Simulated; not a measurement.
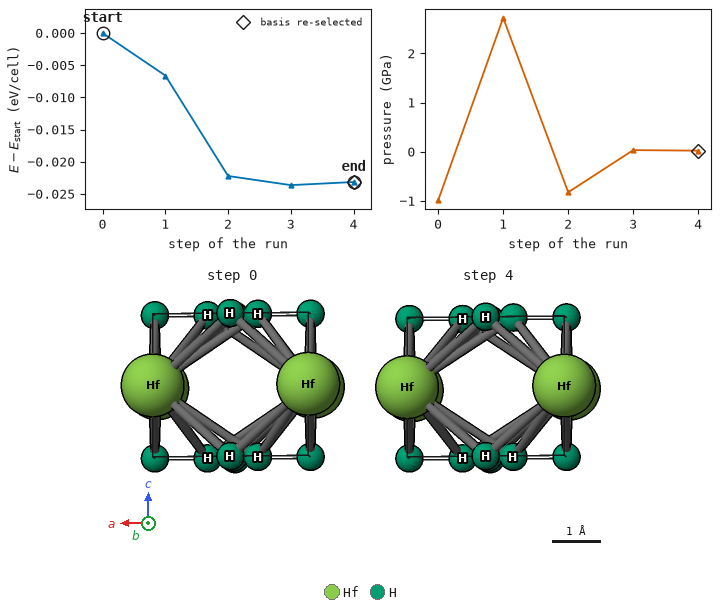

First and last geometry of a relaxation of crystalline HfH₅ (a generated structure, set up in P6/mmm) (coarse preliminary run), with the history of the run. The picture is a ball-and-stick view of the cell of the calculation, seen from a free direction.

Method: DFT PBE, scalar-relativistic, plane waves, PAW. Settings: plane-wave cutoff 420 eV; k-point mesh 6 × 6 × 6; occupations gaussian; smearing width 0.1 eV; no spin polarisation; cell and atoms relaxed; force threshold 0.04 eV/Å; at most 70 steps.

> Did the run converge, and what did it change?

It converged. After 3 accepted moves (4 points after the start) the energy has fallen by 23.1 meV per cell of the calculation. All forces vanish by symmetry, so only the cell relaxes. Pressure: −0.99 GPa at the start and 0.02 GPa at the end. At 1 point the geometry stayed and the basis and grid were re-selected for the new cell (energy shift of 0.5 meV per cell of the calculation at most each time). The atoms keep their places relative to the cell (all moves are under 0.005 Å). Cell: a = b 3.837 → 3.874 Å (+1.0 %), c 3.010 → 2.932 Å (−2.6 %). Volume −0.7 %. Near-neighbour distances that change, for instance: Hf–Hf 3.010 → 2.932 Å, H–Hf 2.439 → 2.429 Å, H–Hf 2.678 → 2.674 Å. The space group stays P6/mmm (No. 191). The run took 17 s on 1 thread of Intel(R) Xeon(R) Processor @ 2.50GHz (Skylake/Cascade Lake), with other jobs on the host, peak memory 0.35 GiB.
